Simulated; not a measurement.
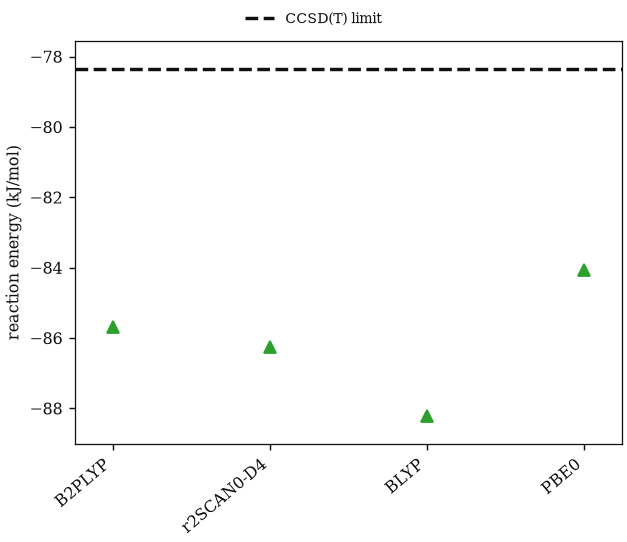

Electronic reaction energy of CH₅ClGe ([CH3][GeH2][Cl]) + HCl (Cl) → GeH₂Cl₂ ([Cl][GeH2][Cl]) + CH₄ (C) (SMILES in brackets) at several levels (functionals in def2-TZVPP unless a basis is named), isolated molecules at PBE0-D4 triple-zeta geometries, minima by their frequencies, no zero-point or thermal terms. The line is frozen-core CCSD(T) at the basis limit (MP2 extrapolated from triple and quadruple zeta, plus CCSD(T) less MP2 in a smaller set). B2PLYP holds a correlation term that converges slowly with the basis, so part of the distance to the limit is basis error. No dispersion term is added to B2PLYP, BLYP and PBE0.

Q: What do zero-point energy and temperature add?

A: Zero-point change 7.5 kJ/mol; at 298.15 K and 1 bar the CCSD(T) limit plus thermal terms gives an enthalpy of reaction of −71.6 and a free energy of −67.8 kJ/mol (harmonic PBE0-D4 modes, ideal gas).

Q: Which level comes closest to the line (CCSD(T) limit), and which misses most?

A: Closest PBE0 (−84.1 kJ/mol), against −78.4 kJ/mol; farthest BLYP (−88.2 kJ/mol).

Caveats: no scalar relativity up to krypton; outer-core shells are correlated without core-valence functions, which makes the correlated values less sure.
